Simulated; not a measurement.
## Single-point calculation of Si₂C₃

Si₂C₃ (I4/mmm, 5 atoms in the cell), computed with DFT, PBE, plane waves, PAW, no spin polarisation.

The structure was made by a generator, so it may or may not be a known phase.

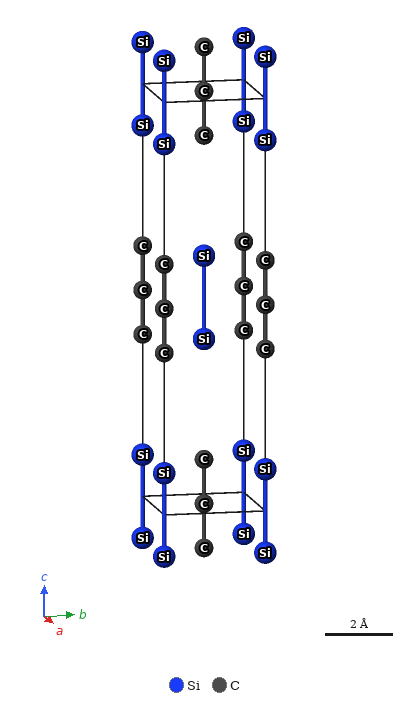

Figure 1. The structure as given in the input (ball-and-stick view of the cell 2 times as large as that of the calculation, set on its symmetry axes, seen slightly off an axis). An atom can appear more than once, as a periodic image.

Input
```yaml
crystal:
  lattice:
    - [-1.5536445044, 1.5536445044, 6.3048808461]
    - [1.5536445044, -1.5536445044, 6.3048808461]
    - [1.5536445044, 1.5536445044, -6.3048808461]
  atoms:
    - { symbol: Si, position: [0.1009838784, 0.1009838784, 0.0] }
    - { symbol: Si, position: [0.8990161216, 0.8990161216, 0.0] }
    - { symbol: C, position: [0.6074208468, 0.6074208468, 0.0] }
    - { symbol: C, position: [0.5, 0.5, 0.0] }
    - { symbol: C, position: [0.3925791532, 0.3925791532, 0.0] }
basis:
  ecutwfc: 420
  ecutrho_ratio: 12
kpoints:
  mp_grid: { grid: [16, 16, 16] }
hamiltonian:
  xc: pbe
scf:
  occupations: { method: gaussian, width: 0.1 }
  mixing: { preconditioner: none }
output:
  forces: true
  eigenvalues: true
  stress: true
```

Launched with:
```bash
dft run input.yaml --threads 1 --pin off --max-ram 2560MiB --backend cpu --events-out ev --progress --plain --runs-dir out
```

Output
```
basis.fft_grid_basis auto: the FFT boxes are laid along the combinations [[1, 0, 1], [0, 1, 1], [0, 0, 1]] of the cell's own vectors, 3.107, 3.107 and 6.677 Å long. The dense box has 36×36×80 points. Along the cell's own vectors, as sized, it would have 80×80×80, 4.94 times as many. Of the 16 symmetry operations that the crystal satisfies within crystal.symmetry.tolerance (time reversal apart; of a slab, those that keep its plane) the dense box along the cell's own vectors carries 16, and the one as laid loses 12 of those. basis.fft_grid_basis: typed keeps the cell's own vectors: state it where this run's energies or levels are differenced outside the engine with another run's, or held beside a run that keeps those vectors.
Engine: dft, x86_64-unknown-linux-gnu
Pseudopotentials: kind: paw
Pseudopotential: Si, paw, valence charge 4, recommended cutoff 420 eV (normal), Si.paw
Pseudopotential: C, paw, valence charge 4, recommended cutoff 420 eV (normal), C.paw
Functional definition: PBE
  parameter kappa = 0.804
  parameter beta = 0.06672455060314922
  exchange = pbe_x(kappa = kappa, mu = beta*pi^2/3)
  correlation = pbe_c(beta = beta)
Crystal: 5 atoms, lattice volume = 60.875 Å³
Basis set: ecut = 420 eV, 1209 PW (Γ), FFT grids on a1+a3, a2+a3, a3, exchange–correlation on 72×72×160 points (8 copies of the dense FFT grid, shifted against one another)
Bands: 15, of which v1, the nominal top of the filled ones, is band 10 counted from 1 (9 counted from 0)
Symmetry: 16 space group operations
Space group: I4/mmm (ITA 139), of the structure as read, at distance tolerance 3.9e-5 Å
k-points: 349 of 4096
Non-local potential: Si, projectors of the file, l = 0: 2, l = 1: 2, l = 2: 2
Non-local potential: C, projectors of the file, l = 0: 2, l = 1: 2, l = 2: 1
PAW form: soft (Blöchl's): semilocal exchange-correlation on the pseudo side does not see the compensation charge
PAW one-centre angular grid: Si, 110 points (default); XC on 64 Gauss nodes
PAW one-centre angular grid: C, 110 points (default); XC on 64 Gauss nodes
Initial density: superposition of atomic densities (neutral atoms: chi_scale 0, normalization atom), corrected by the library's trained network
Initial wavefunctions: pseudopotential atomic-orbital guess
Functional: x = pbe(κ = 0.804, μ = 0.2195149727645171), c = pbe(β = 0.06672455060314922)
SCF iter   1: F=—  HF=-2018.339798 eV  |F-HF|=—  |Δ(HF+E_count)|=         —  Δρ=5.42e-3  dr2=1.21e-2  ethr=1.77e-3  ⟨swp⟩=6.7  Hψ=33975  notcnv=0
SCF iter   2: F=—  HF=-2018.341416 eV  |F-HF|=—  |Δ(HF+E_count)|=   1.62e-3  Δρ=2.76e-3  dr2=3.48e-3  ethr=6.04e-5  ⟨swp⟩=2.5  Hψ=11283  notcnv=0
SCF iter   3: F=—  HF=-2018.342553 eV  |F-HF|=—  |Δ(HF+E_count)|=   1.14e-3  Δρ=1.77e-3  dr2=4.11e-3  ethr=1.74e-5  ⟨swp⟩=2.7  Hψ=8275  notcnv=0
SCF iter   4: F=—  HF=-2018.342140 eV  |F-HF|=—  |Δ(HF+E_count)|=   4.13e-4  Δρ=5.34e-4  dr2=2.68e-4  ethr=1.74e-5  ⟨swp⟩=2.0  Hψ=7060  notcnv=0
SCF iter   5: F=—  HF=-2018.342139 eV  |F-HF|=—  |Δ(HF+E_count)|=   1.05e-6  Δρ=1.44e-4  dr2=8.00e-6  ethr=1.34e-6  ⟨swp⟩=2.2  Hψ=7565  notcnv=0
SCF iter   6: F=—  HF=-2018.342144 eV  |F-HF|=—  |Δ(HF+E_count)|=   5.82e-6  Δρ=2.53e-5  dr2=4.20e-7  ethr=4.00e-8  ⟨swp⟩=2.1  Hψ=7740  notcnv=0
SCF iter   7: F=-2018.342145 eV  HF=-2018.342144 eV  |F-HF|=1.68e-8  |Δ(HF+E_count)|=   9.19e-8  Δρ=9.13e-6  dr2=2.67e-8  ethr=5.00e-10  ⟨swp⟩=8.6  Hψ=28407  notcnv=0
SCF 1 converged in 7 iterations: F = -2018.342145 eV  dr2 = 2.67e-8
  greatest PAW one-centre occupation: 0.709 electrons in one spin orbital (limit 2), on the C atom at site 3 (counted from 0), in its partial waves of l = 0
```

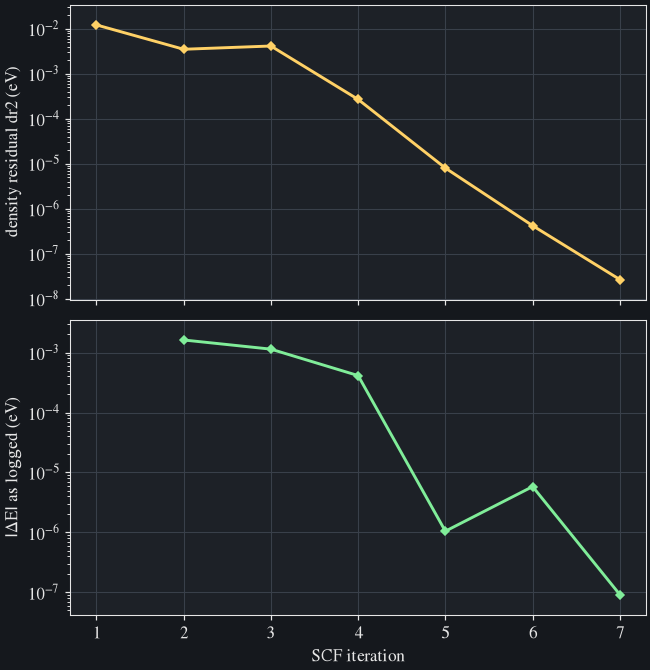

Figure 2. Convergence of the self-consistent field: density residual dr2 and size of the energy change against the SCF iteration. The residual falls almost steadily, with no more than small rises.

```
SCF converged after 7 iterations
Free energy (F): -2018.342145 eV
Harris-Foulkes:  -2018.342144 eV  (|F-HF|=1.68e-8)
Internal energy: -2018.338242 eV  (E = F + TS)
E sigma→0 (E₀):  -2018.340193 eV
Entropy (-TS):   -0.003902 eV (-0.780 meV/atom)
Fermi energy:    7.871085 eV
--- Per-component energies (eV) ---
  E_band       = 10.614887
  E_kinetic    = 345.346935
  E_local      = -629.984981  (includes V_loc(G=0)·N_el)
  E_nonlocal   = 132.994227
  E_hartree    = 227.841342
  E_xc         = -254.071319
  E_vxc        = -271.376145  (∫ρ·V_xc dr)
  E_paw        = -1320.533684  (= ΣΔE_a)
  E_vpaw       = -22.047093  (= ΣTr[D̂ρ^β])
  E_aug_tail   = 0.000000  (compensation charges beyond the density's cutoff)
  E_ewald      = -519.930763
  E_smearing   = -0.003902  (= −TS)
  E_closure    = -0.000000  (closes the sum)
  Σ components = -2018.342145   (vs F -2018.342145, Δ=0.00e0)
--- Forces (eV/Å), atoms counted from 1 ---
  atom   1  Si     0.00000000    -0.00000000    -0.00014570
  atom   2  Si    -0.00000000    -0.00000000     0.00014570
  atom   3  C     -0.00000000    -0.00000000     0.00196303
  atom   4  C     -0.00000000     0.00000000     0.00000000
  atom   5  C      0.00000000    -0.00000000    -0.00196303
  max |Σ_I F_I| component: 9.54e-18 eV/Å
--- Stress (GPa, compression-positive) ---
       -0.011942      -0.000000      -0.000000
       -0.000000      -0.011942       0.000000
       -0.000000       0.000000       0.004449
  P = ⅓ Tr σ = -0.0065 GPa (-0.065 kbar)
--- Band table (eV; the first three rows and the last of 349) ---
  k-point 0: bands = ["-10.5580", "-7.3378", "-1.1023", "1.3787", "2.1555", "2.1555", "3.5057", "5.4779", "5.4779", "8.6009", "9.7949", "11.4489", "11.4489", "11.5504", "13.0511"]
  k-point 1: bands = ["-10.4832", "-7.2673", "-1.0942", "1.3335", "1.5212", "1.9483", "4.3531", "5.2201", "5.2299", "9.0664", "9.4737", "11.1522", "11.4621", "12.0482", "12.9135"]
  k-point 2: bands = ["-10.2650", "-7.0630", "-1.1634", "0.8663", "1.1993", "1.4219", "4.6203", "4.7750", "5.6768", "8.7608", "10.0398", "10.7259", "11.6624", "12.6167", "12.9752"]
  k-point 348: bands = ["-10.5406", "-7.4128", "-0.4031", "0.5581", "2.1395", "2.1395", "3.5535", "5.5490", "5.5490", "8.7116", "10.5214", "10.6811", "11.2417", "11.2417", "11.4527"]
```

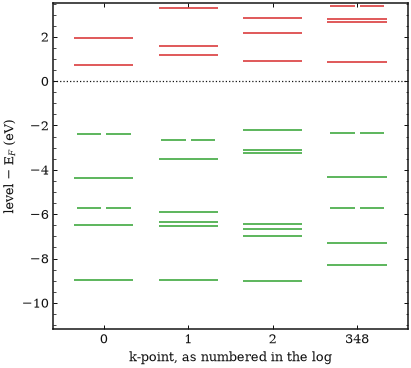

Figure 3. Kohn–Sham levels near the Fermi level (dotted) at the few k-points that the log prints; levels within 0.02 eV of each other stand side by side. The system is metallic on the full mesh.

Summary

| quantity | value |
| --- | --- |
| outcome | converged |
| space group (tolerance 0.01 Å) | I4/mmm (139) |
| electrons treated | 20 |
| free energy | −2018.3421 eV |
| Fermi energy | 7.871 eV |
| gap on the k-point mesh | none (metallic) |
| pressure | −0.01 GPa |
| largest force (length of the vector) | 0.002 eV/Å |
| hardware | 1 thread of Intel Xeon @ 2.50GHz (Skylake/Cascade Lake), 189 GiB of memory available, shared host |
| wall time | 40 s |
| peak memory | 0.64 GiB |

Settings chosen away from the usual ones: scf.mixing.preconditioner set to none; basis.ecutrho_ratio set to 12.
